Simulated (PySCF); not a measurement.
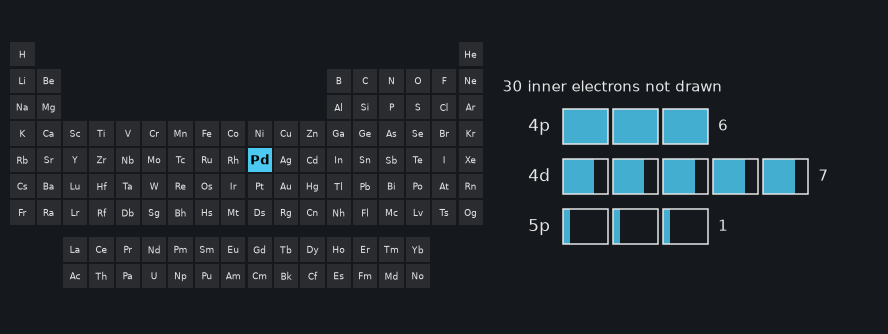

Fig. 1: Left, the place of palladium in the periodic table; right, the outer shells of the nominal configuration: a box for each of the 2l + 1 orbitals, shaded by the share of the shell that is filled, with the electron count at the right.

## Atomic calculation for Pd²⁺

- system: Pd²⁺, configuration 1s2 2s2 2p6 3s2 3p6 3d10 4s2 4p6 4d7 5p1, multiplicity 5.
- method: unrestricted r2SCAN, x2c-QZVPPall plus 1 even-tempered diffuse shell per l, spin-free X2C-1e, Gaussian nucleus (PySCF)

The input:
```python
from pyscf import gto, scf, dft, mp, cc
import basis_set_exchange as bse
mol = gto.M(atom="Pd 0 0 0", charge=2, spin=4, symmetry="D2h",
            basis=gto.basis.parse(bse.get_basis("x2c-QZVPPall", elements=["Pd"], fmt="nwchem", augment_diffuse=1)),
            nucmod="G")
mf = dft.UKS(mol, xc="R2SCAN").sfx2c1e()
mf.irrep_nelec = {'Ag': (8, 7), 'B1g': (2, 2), 'B2g': (2, 1), 'B3g': (2, 1), 'B1u': (3, 3), 'B2u': (4, 3), 'B3u': (3, 3)}
mf.kernel()
```

The script is an equivalent of what the driver set up; the driver started from orbitals of its own, so the log can be shorter than this script's would be, and it computed the properties (radii, ⟨L²⟩, response) afterwards. It held the occupations shell by shell, which the script's counts by irreducible representation don't always enforce.

Hardware: 1 CPU thread, shared host.

Output (extracts):
```
damping factor = 0
level_shift factor = 0
DIIS = <class 'pyscf.scf.diis.CDIIS'>
diis_start_cycle = 1
diis_space = 10
diis_damp = 0
SCF conv_tol = 1e-09
SCF conv_tol_grad = None
number electrons alpha = 24  beta = 20
XC functionals = R2SCAN
    J. W. Furness, A. D. Kaplan, J. Ning, J. P. Perdew, and J. Sun.,  J. Phys. Chem. Lett. 11, 8208-8215 (2020)
    J. W. Furness, A. D. Kaplan, J. Ning, J. P. Perdew, and J. Sun.,  J. Phys. Chem. Lett. 11, 9248-9248 (2020)
    J. W. Furness, A. D. Kaplan, J. Ning, J. P. Perdew, and J. Sun.,  J. Phys. Chem. Lett. 11, 8208-8215 (2020)
    J. W. Furness, A. D. Kaplan, J. Ning, J. P. Perdew, and J. Sun.,  J. Phys. Chem. Lett. 11, 9248-9248 (2020)
cycle= 1 E= -5043.83469309886  delta_E= -0.0173  |g|= 0.0458  |ddm|= 0.198
cycle= 2 E= -5043.83514078354  delta_E= -0.000448  |g|= 0.0119  |ddm|= 0.0412
cycle= 3 E= -5043.83522498727  delta_E= -8.42e-05  |g|= 0.00716  |ddm|= 0.0168
cycle= 4 E= -5043.83525795157  delta_E= -3.3e-05  |g|= 0.00285  |ddm|= 0.0114
cycle= 5 E= -5043.83526459809  delta_E= -6.65e-06  |g|= 0.00146  |ddm|= 0.00657
cycle= 6 E= -5043.83526507353  delta_E= -4.75e-07  |g|= 0.000287  |ddm|= 0.00114
cycle= 7 E= -5043.83526511285  delta_E= -3.93e-08  |g|= 4.48e-05  |ddm|= 0.000594
cycle= 8 E= -5043.83526511359  delta_E= -7.45e-10  |g|= 4.35e-06  |ddm|= 7.56e-05
converged SCF energy = -5043.83526511359  <S^2> = 6.0019218  2S+1 = 5.0007687
```

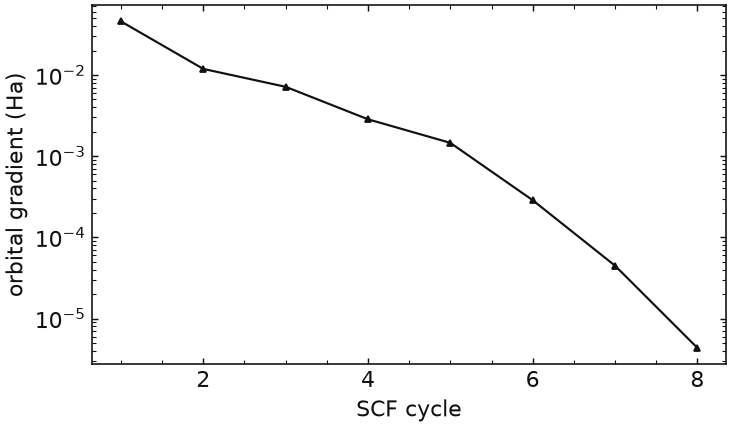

Fig. 2: Convergence: orbital gradient against the SCF cycle. The residual falls at every step. It goes from 0.046 to 4.3×10⁻⁶ in 8 steps.

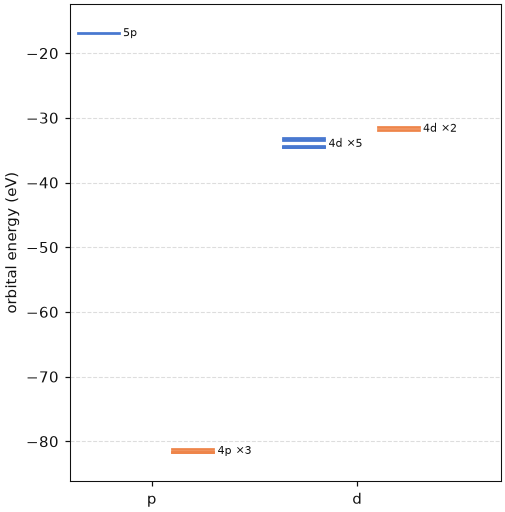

Fig. 3: Orbital energies of the mean field, from the top down to −81.7 eV, by angular momentum, α spin at the left of each column and β at the right; ×n counts the orbitals under one label. Empty levels that the record names by l alone aren't drawn. The highest filled orbital is 5p α at −16.9 eV, the lowest empty one d β at −29.7 eV.

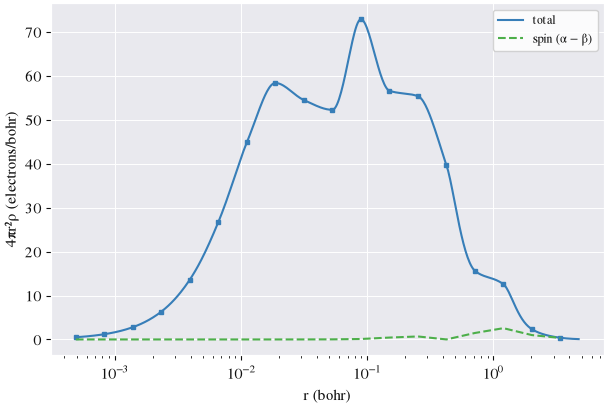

Fig. 4: Spherically averaged radial density 4πr²ρ of the mean field and its spin part; markers are the stored points, which are sparse, and the line is a monotone interpolation between them. The largest stored value is 72.9 electrons/bohr at r = 0.089 bohr. Root-mean-square radii of the shells: 3s 0.405, 3p 0.407, 4s 1.00, 4p 1.10, 4d 1.43, 5p 3.17 bohr.

Results in brief:

- outcome: converged
- total energy: −5043.8353 hartree
- ⟨S²⟩: 6.002
- ⟨L²⟩: 13.79
- SCF iterations: 8
- CPU time: 16 s (integrals apart)

Remarks:

The driver held the occupations shell by shell, and empty s levels lie below the filled 5p. Radii and densities are those of the two-component orbitals, without the picture-change correction, so the innermost s shells come out slightly too small (about 1 % for 1s near Z = 40, more for heavier atoms). This is not the ground configuration of the species. ⟨L²⟩ departs from that of the intended term, so the determinant mixes terms.
